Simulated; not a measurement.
## Run report: GaNH₄O, molecular dynamics (part 1 of 5)

System: GaNH₄O.
Method: RKS B3LYP/def2-SVP.

It belongs to a series of runs on one base structure; here: dynamics from the highest image of the converged band. Figures and captions count atoms from 1; the log counts them from 0 in places.

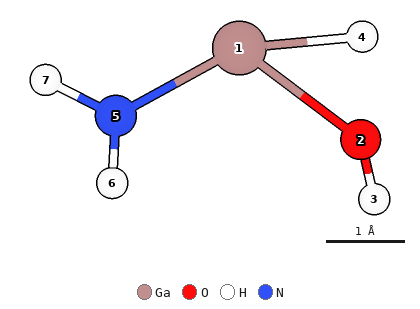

The structure as given in the input (ball-and-stick view, seen at a tilt; atoms are numbered from 1 in the order of the input). Sticks mark near contacts. Bond lengths as drawn: Ga–H 1.62 Å, Ga–N 1.83 Å, Ga–O 1.99 Å, H–N 1.02 Å and H–O 0.97 Å.

Input:
```yaml
crystal:
  periodic: [false, false, false]
  atoms:
    - { symbol: Ga, position_ang: [0.263039, 0.264982, -0.508989] }
    - { symbol: O, position_ang: [0.638449, 0.038855, 1.434804] }
    - { symbol: H, position_ang: [0.533862, -0.835676, 1.850513] }
    - { symbol: H, position_ang: [1.642748, 0.101168, 0.328171] }
    - { symbol: "N", position_ang: [-1.497283, -0.020052, -0.910724] }
    - { symbol: H, position_ang: [-2.206198, 0.009943, -0.18019] }
    - { symbol: H, position_ang: [-1.901816, 0.159381, -1.825186] }
basis:
  gaussian: { orbitals: def2-SVP }
hamiltonian:
  xc: b3lyp
md:
  timestep: 0.5
  n_steps: 200
  ensemble: nve
  temperature: 300.0
  initial_velocities: maxwell_boltzmann
  seed: 9275
```

Launch command:
```bash
dft run input.yaml --threads 1 --pin off --max-ram 2048MiB --backend cpu --events-out ev --progress --plain --runs-dir out
```

Output:
```
Engine: dft, x86_64-unknown-linux-gnu
Functional definition: B3LYP
  parameter a0 = 0.2
  parameter ax = 0.72
  parameter ac = 0.81
  exchange = (1 - a0 - ax)*slater_x + ax*b88_x + a0*exact_x
  correlation = (1 - ac)*vwn_rpa_c + ac*lyp_c
857 factors; integrals over basis functions are off by at most 3.9e-4 eV
mean field evaluation 1: about -55957.9433 eV, gradient 8.2e1 eV
mean field evaluation 2: about -55892.3544 eV, gradient 1.8e2 eV
mean field evaluation 4: about -55969.4786 eV, gradient 2.5e1 eV
mean field evaluation 8: about -55970.8321 eV, gradient 1.7e-1 eV
mean field evaluation 16: about -55970.8321 eV, gradient 2.0e-5 eV
mean field -55970.83212138 eV, -2056.8901420682 hartree, gradient 2.0e-5 eV, S^2 0.000000; 0 other end points of the search recorded, 0 dependent functions left out
the calculation of the forces begins
reference -55970.83234685 eV, -2056.8901503538 hartree; 25, 25 occupied and 55, 55 virtual orbitals, 857 factors
md step     0: t =     0.00 fs  T =   300.0 K  F+E_penalty+E_count = -55970.83212138 eV  E_kin = 0.193890 eV  conserved = -55970.63823138 eV  (27 SCF iters)
these checks for a lower state are left out or cut short: starts, cluster_reference, orbital_swaps, neighbouring_geometries, increment
857 factors; integrals over basis functions are off by at most 3.7e-4 eV
mean field -55970.82860113 eV, -2056.8900127013 hartree, gradient 5.6e-5 eV, S^2 0.000000; 0 other end points of the search recorded, 0 dependent functions left out
the calculation of the forces begins
reference -55970.82882692 eV, -2056.8900209991 hartree; 25, 25 occupied and 55, 55 virtual orbitals, 857 factors
md step     1: t =     0.50 fs  T =   294.7 K  F+E_penalty+E_count = -55970.82860113 eV  E_kin = 0.190453 eV  conserved = -55970.63814784 eV  (28 SCF iters)
[... from here on the SCF iterations and repeated set-up lines of each step are left out, up to the last step ...]
md step     2: t =     1.00 fs  T =   280.6 K  F+E_penalty+E_count = -55970.81928810 eV  E_kin = 0.181347 eV  conserved = -55970.63794067 eV  (28 SCF iters)
md step     3: t =     1.50 fs  T =   262.5 K  F+E_penalty+E_count = -55970.80737019 eV  E_kin = 0.169672 eV  conserved = -55970.63769818 eV  (28 SCF iters)
md step     4: t =     2.00 fs  T =   246.1 K  F+E_penalty+E_count = -55970.79657613 eV  E_kin = 0.159047 eV  conserved = -55970.63752871 eV  (28 SCF iters)
md step     5: t =     2.50 fs  T =   235.2 K  F+E_penalty+E_count = -55970.78952325 eV  E_kin = 0.152020 eV  conserved = -55970.63750275 eV  (28 SCF iters)
md step     6: t =     3.00 fs  T =   230.6 K  F+E_penalty+E_count = -55970.78663889 eV  E_kin = 0.149023 eV  conserved = -55970.63761604 eV  (28 SCF iters)
md step     7: t =     3.50 fs  T =   229.6 K  F+E_penalty+E_count = -55970.78621485 eV  E_kin = 0.148419 eV  conserved = -55970.63779625 eV  (29 SCF iters)
md step     8: t =     4.00 fs  T =   228.3 K  F+E_penalty+E_count = -55970.78549863 eV  E_kin = 0.147552 eV  conserved = -55970.63794705 eV  (29 SCF iters)
md step     9: t =     4.50 fs  T =   223.1 K  F+E_penalty+E_count = -55970.78217100 eV  E_kin = 0.144175 eV  conserved = -55970.63799613 eV  (29 SCF iters)
md step    10: t =     5.00 fs  T =   212.8 K  F+E_penalty+E_count = -55970.77547546 eV  E_kin = 0.137554 eV  conserved = -55970.63792192 eV  (29 SCF iters)
md step    11: t =     5.50 fs  T =   199.3 K  F+E_penalty+E_count = -55970.76657074 eV  E_kin = 0.128816 eV  conserved = -55970.63775490 eV  (29 SCF iters)
md step    12: t =     6.00 fs  T =   186.4 K  F+E_penalty+E_count = -55970.75806365 eV  E_kin = 0.120501 eV  conserved = -55970.63756254 eV  (29 SCF iters)
md step    13: t =     6.50 fs  T =   178.8 K  F+E_penalty+E_count = -55970.75295351 eV  E_kin = 0.115529 eV  conserved = -55970.63742427 eV  (29 SCF iters)
md step    14: t =     7.00 fs  T =   179.5 K  F+E_penalty+E_count = -55970.75338993 eV  E_kin = 0.115989 eV  conserved = -55970.63740080 eV  (28 SCF iters)
md step    15: t =     7.50 fs  T =   189.1 K  F+E_penalty+E_count = -55970.75973066 eV  E_kin = 0.122224 eV  conserved = -55970.63750646 eV  (28 SCF iters)
md step    16: t =     8.00 fs  T =   205.2 K  F+E_penalty+E_count = -55970.77032095 eV  E_kin = 0.132620 eV  conserved = -55970.63770058 eV  (27 SCF iters)
md step    17: t =     8.50 fs  T =   223.2 K  F+E_penalty+E_count = -55970.78213155 eV  E_kin = 0.144229 eV  conserved = -55970.63790219 eV  (28 SCF iters)
md step    18: t =     9.00 fs  T =   238.3 K  F+E_penalty+E_count = -55970.79202260 eV  E_kin = 0.154000 eV  conserved = -55970.63802250 eV  (28 SCF iters)
md step    19: t =     9.50 fs  T =   247.8 K  F+E_penalty+E_count = -55970.79813320 eV  E_kin = 0.160135 eV  conserved = -55970.63799844 eV  (29 SCF iters)
md step    20: t =    10.00 fs  T =   252.3 K  F+E_penalty+E_count = -55970.80085946 eV  E_kin = 0.163041 eV  conserved = -55970.63781838 eV  (27 SCF iters)
md step    21: t =    10.50 fs  T =   256.1 K  F+E_penalty+E_count = -55970.80302288 eV  E_kin = 0.165492 eV  conserved = -55970.63753094 eV  (28 SCF iters)
md step    22: t =    11.00 fs  T =   265.9 K  F+E_penalty+E_count = -55970.80911015 eV  E_kin = 0.171883 eV  conserved = -55970.63722680 eV  (28 SCF iters)
md step    23: t =    11.50 fs  T =   289.1 K  F+E_penalty+E_count = -55970.82386883 eV  E_kin = 0.186872 eV  conserved = -55970.63699697 eV  (28 SCF iters)
md step    24: t =    12.00 fs  T =   331.2 K  F+E_penalty+E_count = -55970.85092059 eV  E_kin = 0.214037 eV  conserved = -55970.63688323 eV  (28 SCF iters)
md step    25: t =    12.50 fs  T =   395.0 K  F+E_penalty+E_count = -55970.89213878 eV  E_kin = 0.255282 eV  conserved = -55970.63685633 eV  (27 SCF iters)
md step    26: t =    13.00 fs  T =   481.6 K  F+E_penalty+E_count = -55970.94811136 eV  E_kin = 0.311265 eV  conserved = -55970.63684607 eV  (27 SCF iters)
md step    27: t =    13.50 fs  T =   591.7 K  F+E_penalty+E_count = -55971.01925604 eV  E_kin = 0.382443 eV  conserved = -55970.63681322 eV  (27 SCF iters)
md step    28: t =    14.00 fs  T =   726.7 K  F+E_penalty+E_count = -55971.10652180 eV  E_kin = 0.469683 eV  conserved = -55970.63683876 eV  (27 SCF iters)
md step    29: t =    14.50 fs  T =   886.8 K  F+E_penalty+E_count = -55971.21036302 eV  E_kin = 0.573157 eV  conserved = -55970.63720628 eV  (27 SCF iters)
md step    30: t =    15.00 fs  T =  1065.2 K  F+E_penalty+E_count = -55971.32686549 eV  E_kin = 0.688442 eV  conserved = -55970.63842361 eV  (27 SCF iters)
md step    31: t =    15.50 fs  T =  1237.8 K  F+E_penalty+E_count = -55971.44100797 eV  E_kin = 0.800013 eV  conserved = -55970.64099475 eV  (27 SCF iters)
md step    32: t =    16.00 fs  T =  1356.1 K  F+E_penalty+E_count = -55971.52099304 eV  E_kin = 0.876453 eV  conserved = -55970.64453966 eV  (27 SCF iters)
md step    33: t =    16.50 fs  T =  1361.9 K  F+E_penalty+E_count = -55971.52655124 eV  E_kin = 0.880225 eV  conserved = -55970.64632577 eV  (27 SCF iters)
md step    34: t =    17.00 fs  T =  1249.0 K  F+E_penalty+E_count = -55971.44916908 eV  E_kin = 0.807199 eV  conserved = -55970.64197043 eV  (27 SCF iters)
md step    35: t =    17.50 fs  T =  1133.7 K  F+E_penalty+E_count = -55971.36572641 eV  E_kin = 0.732733 eV  conserved = -55970.63299370 eV  (27 SCF iters)
md step    36: t =    18.00 fs  T =  1195.9 K  F+E_penalty+E_count = -55971.40396388 eV  E_kin = 0.772899 eV  conserved = -55970.63106532 eV  (26 SCF iters)
md step    37: t =    18.50 fs  T =  1467.1 K  F+E_penalty+E_count = -55971.58820834 eV  E_kin = 0.948210 eV  conserved = -55970.63999854 eV  (26 SCF iters)
md step    38: t =    19.00 fs  T =  1772.0 K  F+E_penalty+E_count = -55971.79346969 eV  E_kin = 1.145248 eV  conserved = -55970.64822195 eV  (26 SCF iters)
md step    39: t =    19.50 fs  T =  1926.7 K  F+E_penalty+E_count = -55971.89427414 eV  E_kin = 1.245214 eV  conserved = -55970.64906019 eV  (27 SCF iters)
md step    40: t =    20.00 fs  T =  1886.5 K  F+E_penalty+E_count = -55971.86468734 eV  E_kin = 1.219214 eV  conserved = -55970.64547368 eV  (27 SCF iters)
md step    41: t =    20.50 fs  T =  1712.2 K  F+E_penalty+E_count = -55971.74802941 eV  E_kin = 1.106623 eV  conserved = -55970.64140645 eV  (29 SCF iters)
md step    42: t =    21.00 fs  T =  1489.4 K  F+E_penalty+E_count = -55971.60109077 eV  E_kin = 0.962620 eV  conserved = -55970.63847116 eV  (27 SCF iters)
md step    43: t =    21.50 fs  T =  1285.1 K  F+E_penalty+E_count = -55971.46735286 eV  E_kin = 0.830569 eV  conserved = -55970.63678381 eV  (27 SCF iters)
md step    44: t =    22.00 fs  T =  1140.1 K  F+E_penalty+E_count = -55971.37285205 eV  E_kin = 0.736868 eV  conserved = -55970.63598400 eV  (27 SCF iters)
md step    45: t =    22.50 fs  T =  1074.9 K  F+E_penalty+E_count = -55971.33042611 eV  E_kin = 0.694738 eV  conserved = -55970.63568805 eV  (27 SCF iters)
md step    46: t =    23.00 fs  T =  1097.6 K  F+E_penalty+E_count = -55971.34503493 eV  E_kin = 0.709387 eV  conserved = -55970.63564802 eV  (27 SCF iters)
md step    47: t =    23.50 fs  T =  1209.2 K  F+E_penalty+E_count = -55971.41735188 eV  E_kin = 0.781537 eV  conserved = -55970.63581453 eV  (26 SCF iters)
md step    48: t =    24.00 fs  T =  1405.1 K  F+E_penalty+E_count = -55971.54449621 eV  E_kin = 0.908128 eV  conserved = -55970.63636848 eV  (27 SCF iters)
md step    49: t =    24.50 fs  T =  1670.5 K  F+E_penalty+E_count = -55971.71738980 eV  E_kin = 1.079653 eV  conserved = -55970.63773692 eV  (27 SCF iters)
md step    50: t =    25.00 fs  T =  1971.4 K  F+E_penalty+E_count = -55971.91466122 eV  E_kin = 1.274118 eV  conserved = -55970.64054289 eV  (26 SCF iters)
md step    51: t =    25.50 fs  T =  2242.2 K  F+E_penalty+E_count = -55972.09438287 eV  E_kin = 1.449129 eV  conserved = -55970.64525363 eV  (27 SCF iters)
md step    52: t =    26.00 fs  T =  2381.6 K  F+E_penalty+E_count = -55972.19012888 eV  E_kin = 1.539225 eV  conserved = -55970.65090358 eV  (27 SCF iters)
md step    53: t =    26.50 fs  T =  2287.6 K  F+E_penalty+E_count = -55972.13116204 eV  E_kin = 1.478445 eV  conserved = -55970.65271723 eV  (27 SCF iters)
md step    54: t =    27.00 fs  T =  1968.8 K  F+E_penalty+E_count = -55971.91583113 eV  E_kin = 1.272418 eV  conserved = -55970.64341362 eV  (27 SCF iters)
md step    55: t =    27.50 fs  T =  1659.0 K  F+E_penalty+E_count = -55971.70012433 eV  E_kin = 1.072232 eV  conserved = -55970.62789198 eV  (27 SCF iters)
md step    56: t =    28.00 fs  T =  1664.4 K  F+E_penalty+E_count = -55971.70375391 eV  E_kin = 1.075722 eV  conserved = -55970.62803238 eV  (26 SCF iters)
md step    57: t =    28.50 fs  T =  1982.0 K  F+E_penalty+E_count = -55971.92461360 eV  E_kin = 1.280965 eV  conserved = -55970.64364904 eV  (26 SCF iters)
md step    58: t =    29.00 fs  T =  2302.9 K  F+E_penalty+E_count = -55972.14118241 eV  E_kin = 1.488354 eV  conserved = -55970.65282878 eV  (27 SCF iters)
md step    59: t =    29.50 fs  T =  2395.7 K  F+E_penalty+E_count = -55972.19914770 eV  E_kin = 1.548321 eV  conserved = -55970.65082623 eV  (27 SCF iters)
md step    60: t =    30.00 fs  T =  2256.7 K  F+E_penalty+E_count = -55972.10345579 eV  E_kin = 1.458488 eV  conserved = -55970.64496761 eV  (26 SCF iters)
md step    61: t =    30.50 fs  T =  1993.9 K  F+E_penalty+E_count = -55971.92868457 eV  E_kin = 1.288627 eV  conserved = -55970.64005724 eV  (27 SCF iters)
md step    62: t =    31.00 fs  T =  1714.1 K  F+E_penalty+E_count = -55971.74493961 eV  E_kin = 1.107839 eV  conserved = -55970.63710107 eV  (26 SCF iters)
md step    63: t =    31.50 fs  T =  1487.4 K  F+E_penalty+E_count = -55971.59695964 eV  E_kin = 0.961303 eV  conserved = -55970.63565654 eV  (30 SCF iters)
md step    64: t =    32.00 fs  T =  1350.0 K  F+E_penalty+E_count = -55971.50761847 eV  E_kin = 0.872510 eV  conserved = -55970.63510800 eV  (27 SCF iters)
md step    65: t =    32.50 fs  T =  1316.7 K  F+E_penalty+E_count = -55971.48601490 eV  E_kin = 0.850973 eV  conserved = -55970.63504221 eV  (27 SCF iters)
md step    66: t =    33.00 fs  T =  1389.5 K  F+E_penalty+E_count = -55971.53334854 eV  E_kin = 0.898026 eV  conserved = -55970.63532274 eV  (26 SCF iters)
md step    67: t =    33.50 fs  T =  1561.0 K  F+E_penalty+E_count = -55971.64494230 eV  E_kin = 1.008843 eV  conserved = -55970.63609911 eV  (26 SCF iters)
md step    68: t =    34.00 fs  T =  1810.8 K  F+E_penalty+E_count = -55971.80813735 eV  E_kin = 1.170340 eV  conserved = -55970.63779719 eV  (26 SCF iters)
md step    69: t =    34.50 fs  T =  2097.1 K  F+E_penalty+E_count = -55971.99636506 eV  E_kin = 1.355353 eV  conserved = -55970.64101232 eV  (26 SCF iters)
md step    70: t =    35.00 fs  T =  2345.1 K  F+E_penalty+E_count = -55972.16161053 eV  E_kin = 1.515622 eV  conserved = -55970.64598834 eV  (27 SCF iters)
md step    71: t =    35.50 fs  T =  2449.5 K  F+E_penalty+E_count = -55972.23418226 eV  E_kin = 1.583087 eV  conserved = -55970.65109550 eV  (27 SCF iters)
md step    72: t =    36.00 fs  T =  2323.0 K  F+E_penalty+E_count = -55972.15222497 eV  E_kin = 1.501359 eV  conserved = -55970.65086585 eV  (27 SCF iters)
md step    73: t =    36.50 fs  T =  2013.4 K  F+E_penalty+E_count = -55971.94118672 eV  E_kin = 1.301289 eV  conserved = -55970.63989743 eV  (27 SCF iters)
md step    74: t =    37.00 fs  T =  1770.4 K  F+E_penalty+E_count = -55971.77177382 eV  E_kin = 1.144193 eV  conserved = -55970.62758044 eV  (27 SCF iters)
md step    75: t =    37.50 fs  T =  1830.3 K  F+E_penalty+E_count = -55971.81493843 eV  E_kin = 1.182892 eV  conserved = -55970.63204669 eV  (26 SCF iters)
md step    76: t =    38.00 fs  T =  2112.4 K  F+E_penalty+E_count = -55972.01106951 eV  E_kin = 1.365236 eV  conserved = -55970.64583313 eV  (26 SCF iters)
md step    77: t =    38.50 fs  T =  2335.9 K  F+E_penalty+E_count = -55972.16106885 eV  E_kin = 1.509709 eV  conserved = -55970.65136007 eV  (27 SCF iters)
md step    78: t =    39.00 fs  T =  2344.7 K  F+E_penalty+E_count = -55972.16361075 eV  E_kin = 1.515374 eV  conserved = -55970.64823666 eV  (29 SCF iters)
md step    79: t =    39.50 fs  T =  2168.8 K  F+E_penalty+E_count = -55972.04471471 eV  E_kin = 1.401705 eV  conserved = -55970.64300926 eV  (30 SCF iters)
md step    80: t =    40.00 fs  T =  1908.8 K  F+E_penalty+E_count = -55971.87273514 eV  E_kin = 1.233667 eV  conserved = -55970.63906846 eV  (30 SCF iters)
md step    81: t =    40.50 fs  T =  1651.6 K  F+E_penalty+E_count = -55971.70431125 eV  E_kin = 1.067445 eV  conserved = -55970.63686612 eV  (25 SCF iters)
md step    82: t =    41.00 fs  T =  1449.9 K  F+E_penalty+E_count = -55971.57292192 eV  E_kin = 0.937049 eV  conserved = -55970.63587284 eV  (26 SCF iters)
md step    83: t =    41.50 fs  T =  1329.0 K  F+E_penalty+E_count = -55971.49445975 eV  E_kin = 0.858942 eV  conserved = -55970.63551728 eV  (26 SCF iters)
md step    84: t =    42.00 fs  T =  1299.0 K  F+E_penalty+E_count = -55971.47497259 eV  E_kin = 0.839522 eV  conserved = -55970.63545076 eV  (27 SCF iters)
md step    85: t =    42.50 fs  T =  1361.7 K  F+E_penalty+E_count = -55971.51568442 eV  E_kin = 0.880095 eV  conserved = -55970.63558966 eV  (26 SCF iters)
md step    86: t =    43.00 fs  T =  1513.4 K  F+E_penalty+E_count = -55971.61423507 eV  E_kin = 0.978125 eV  conserved = -55970.63610976 eV  (28 SCF iters)
md step    87: t =    43.50 fs  T =  1740.2 K  F+E_penalty+E_count = -55971.76212445 eV  E_kin = 1.124685 eV  conserved = -55970.63743909 eV  (26 SCF iters)
md step    88: t =    44.00 fs  T =  2009.0 K  F+E_penalty+E_count = -55971.93862397 eV  E_kin = 1.298411 eV  conserved = -55970.64021274 eV  (26 SCF iters)
md step    89: t =    44.50 fs  T =  2255.1 K  F+E_penalty+E_count = -55972.10243240 eV  E_kin = 1.457487 eV  conserved = -55970.64494558 eV  (30 SCF iters)
md step    90: t =    45.00 fs  T =  2377.4 K  F+E_penalty+E_count = -55972.18728597 eV  E_kin = 1.536503 eV  conserved = -55970.65078291 eV  (29 SCF iters)
md step    91: t =    45.50 fs  T =  2271.7 K  F+E_penalty+E_count = -55972.12121419 eV  E_kin = 1.468198 eV  conserved = -55970.65301606 eV  (25 SCF iters)
md step    92: t =    46.00 fs  T =  1943.9 K  F+E_penalty+E_count = -55971.90035310 eV  E_kin = 1.256369 eV  conserved = -55970.64398421 eV  (28 SCF iters)
md step    93: t =    46.50 fs  T =  1632.8 K  F+E_penalty+E_count = -55971.68324722 eV  E_kin = 1.055249 eV  conserved = -55970.62799854 eV  (28 SCF iters)
md step    94: t =    47.00 fs  T =  1659.5 K  F+E_penalty+E_count = -55971.70043067 eV  E_kin = 1.072523 eV  conserved = -55970.62790791 eV  (28 SCF iters)
md step    95: t =    47.50 fs  T =  2023.3 K  F+E_penalty+E_count = -55971.95199826 eV  E_kin = 1.307649 eV  conserved = -55970.64434943 eV  (28 SCF iters)
md step    96: t =    48.00 fs  T =  2393.1 K  F+E_penalty+E_count = -55972.20071456 eV  E_kin = 1.546637 eV  conserved = -55970.65407805 eV  (29 SCF iters)
md step    97: t =    48.50 fs  T =  2517.2 K  F+E_penalty+E_count = -55972.27872558 eV  E_kin = 1.626883 eV  conserved = -55970.65184228 eV  (26 SCF iters)
md step    98: t =    49.00 fs  T =  2389.9 K  F+E_penalty+E_count = -55972.19006285 eV  E_kin = 1.544567 eV  conserved = -55970.64549593 eV  (26 SCF iters)
md step    99: t =    49.50 fs  T =  2126.5 K  F+E_penalty+E_count = -55972.01456005 eV  E_kin = 1.374337 eV  conserved = -55970.64022323 eV  (26 SCF iters)
md step   100: t =    50.00 fs  T =  1841.5 K  F+E_penalty+E_count = -55971.82727566 eV  E_kin = 1.190181 eV  conserved = -55970.63709438 eV  (29 SCF iters)
md step   101: t =    50.50 fs  T =  1609.3 K  F+E_penalty+E_count = -55971.67570805 eV  E_kin = 1.040112 eV  conserved = -55970.63559599 eV  (29 SCF iters)
md step   102: t =    51.00 fs  T =  1468.1 K  F+E_penalty+E_count = -55971.58384793 eV  E_kin = 0.948813 eV  conserved = -55970.63503519 eV  (30 SCF iters)
md step   103: t =    51.50 fs  T =  1433.1 K  F+E_penalty+E_count = -55971.56121309 eV  E_kin = 0.926240 eV  conserved = -55970.63497310 eV  (30 SCF iters)
md step   104: t =    52.00 fs  T =  1506.6 K  F+E_penalty+E_count = -55971.60905219 eV  E_kin = 0.973741 eV  conserved = -55970.63531140 eV  (30 SCF iters)
md step   105: t =    52.50 fs  T =  1679.6 K  F+E_penalty+E_count = -55971.72179908 eV  E_kin = 1.085507 eV  conserved = -55970.63629219 eV  (30 SCF iters)
md step   106: t =    53.00 fs  T =  1926.6 K  F+E_penalty+E_count = -55971.88364807 eV  E_kin = 1.245187 eV  conserved = -55970.63846115 eV  (28 SCF iters)
md step   107: t =    53.50 fs  T =  2195.0 K  F+E_penalty+E_count = -55972.06110795 eV  E_kin = 1.418642 eV  conserved = -55970.64246606 eV  (30 SCF iters)
md step   108: t =    54.00 fs  T =  2394.2 K  F+E_penalty+E_count = -55972.19554991 eV  E_kin = 1.547346 eV  conserved = -55970.64820387 eV  (30 SCF iters)
md step   109: t =    54.50 fs  T =  2409.3 K  F+E_penalty+E_count = -55972.20982150 eV  E_kin = 1.557119 eV  conserved = -55970.65270250 eV  (29 SCF iters)
md step   110: t =    55.00 fs  T =  2180.9 K  F+E_penalty+E_count = -55972.05830547 eV  E_kin = 1.409516 eV  conserved = -55970.64878969 eV  (29 SCF iters)
md step   111: t =    55.50 fs  T =  1842.1 K  F+E_penalty+E_count = -55971.82472404 eV  E_kin = 1.190573 eV  conserved = -55970.63415109 eV  (27 SCF iters)
md step   112: t =    56.00 fs  T =  1703.9 K  F+E_penalty+E_count = -55971.72752808 eV  E_kin = 1.101262 eV  conserved = -55970.62626618 eV  (27 SCF iters)
md step   113: t =    56.50 fs  T =  1914.9 K  F+E_penalty+E_count = -55971.87534499 eV  E_kin = 1.237594 eV  conserved = -55970.63775077 eV  (29 SCF iters)
md step   114: t =    57.00 fs  T =  2257.4 K  F+E_penalty+E_count = -55972.10943126 eV  E_kin = 1.458963 eV  conserved = -55970.65046836 eV  (26 SCF iters)
```

The B3LYP/def2-SVP dynamics run behind this (7 atoms in its input) took 10 min of wall time on one thread of AMD EPYC 7R43 (Zen 3), with a peak memory of 0.19 GiB. The host was shared, and the program was a development build.
